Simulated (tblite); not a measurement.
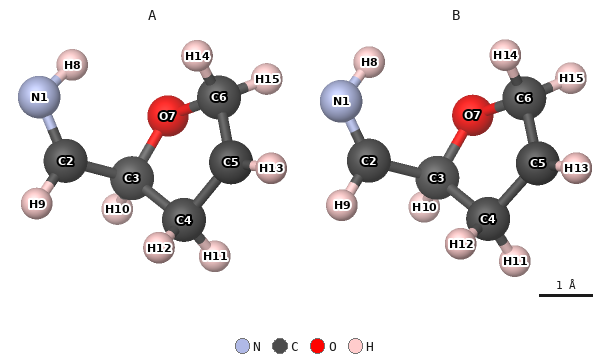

Two geometries of C5H8NO (multiplicity 2), drawn at one scale. One is the start of a relaxation, the other its converged end. The picture is a ball-and-stick view, seen face on.

All numbers below come from tblite, GFN2-xTB geometry optimisation, gas phase. 

**Which geometry has the lower energy?**

Structure B is the relaxed one. After 59 geometry steps the energy has fallen by 19.0 kJ/mol. H8 moves most after the best rigid fit: 0.17 Å. Largest moves by element: H 0.17 Å, N 0.09 Å, C 0.06 Å, O 0.03 Å. Some distances before and after: N1–C2 1.311 → 1.250 Å, C6–O7 1.440 → 1.416 Å, C4–C5 1.494 → 1.477 Å, C6–H15 1.084 → 1.100 Å. Among the angles between lasting bonds that change: C2–N1–H8 107.4° → 113.2°, N1–C2–C3 122.7° → 126.7°, C3–C2–H9 118.8° → 115.4°.

Time and hardware: the GFN2-xTB geometry optimisation behind this (15 atoms in its input) took 0.29 s of wall time on one thread of Arm Neoverse V1, with a peak memory of 0.18 GiB. The host was shared with other jobs.
